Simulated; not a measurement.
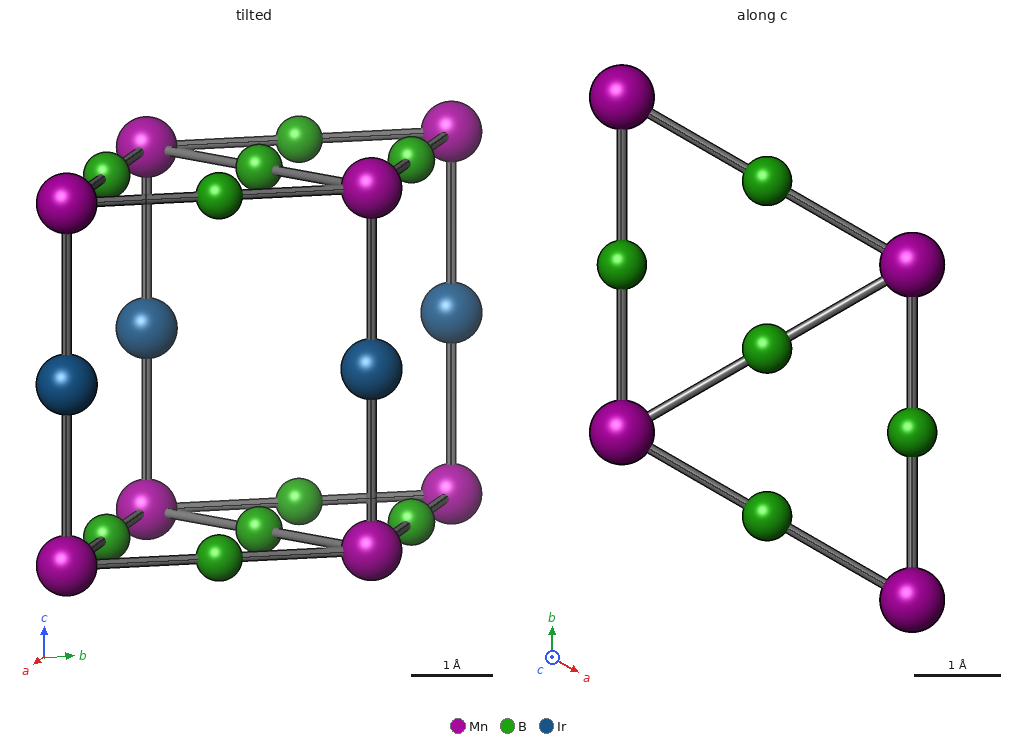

Ball-and-stick representation of a periodic structure, projected slightly off an axis and along the c axis. One conventional unit cell is framed, with atoms on its boundary repeated. Cell: a = 3.91 Å, b = 3.91 Å, c = 4.56 Å, α = 90.00°, β = 90.00°, γ = 120.00°.

The model was built from a random cell made by a generator, so it need not be a real form of the compound. Earlier steps of the study, as a rule a relaxation of our own, may have changed the cell and positions, so they can lie some per cent off the listed ones. An electronic-structure calculation with the program was run on it.

Question: What can be read from this drawing?

Answer: The compound is MnB3Ir. It belongs to space group P6/mmm (No. 191) and has a primitive hexagonal lattice. The cell holds 5 atoms (1 Mn, 3 B, 1 Ir), Z = 1. Around each Mn lie six B and two Ir (about 2.0 Å to B, 2.3 Å to Ir). Each Ir is bonded to two Mn in a linear arrangement at about 2.3 Å. The bonds build a three-dimensional framework.

All computed values are from DFT PBE, scalar-relativistic, plane waves, PAW. Settings: a kinetic-energy cutoff of 420 eV, the zone sampled with 12×12×8 points, Gaussian smearing of 0.1 eV, no spin polarisation (a spin-restricted run, not always the ground state).

Question: Is the electronic structure metallic or gapped?

Answer: A metal: bands cross the Fermi level.

Question: State the Bader charges by element.

Answer: Mn +0.20 e; B -0.04 e; Ir -0.08 e.

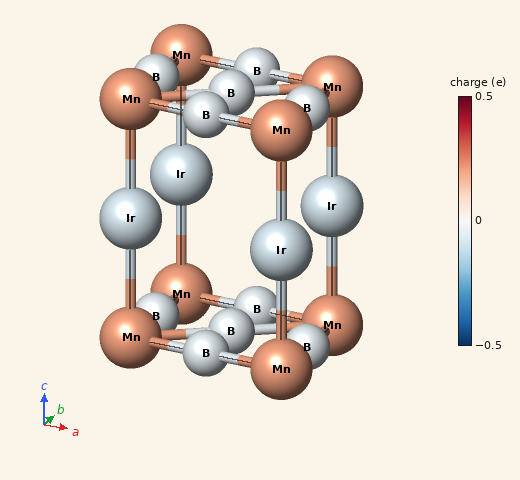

The atoms coloured by those charges. The run's cell of 5 atoms is drawn.

Question: Is the structure relaxed at this level of theory?

Answer: Yes. All forces vanish to within 0.01 eV/Å. The pressure is 0.0 GPa, close to zero.

Run time: the PBE single point behind this (5 atoms in its input) took 36 s (wall time) on one thread of Intel Xeon 6975P-C (Granite Rapids), with a peak memory of 0.55 GiB. Launch command: `dft run input.yaml --threads 1 --pin off --max-ram 2560MiB --backend cpu --events-out ev --progress --plain --runs-dir out`. The host was shared, and the program was a development build.
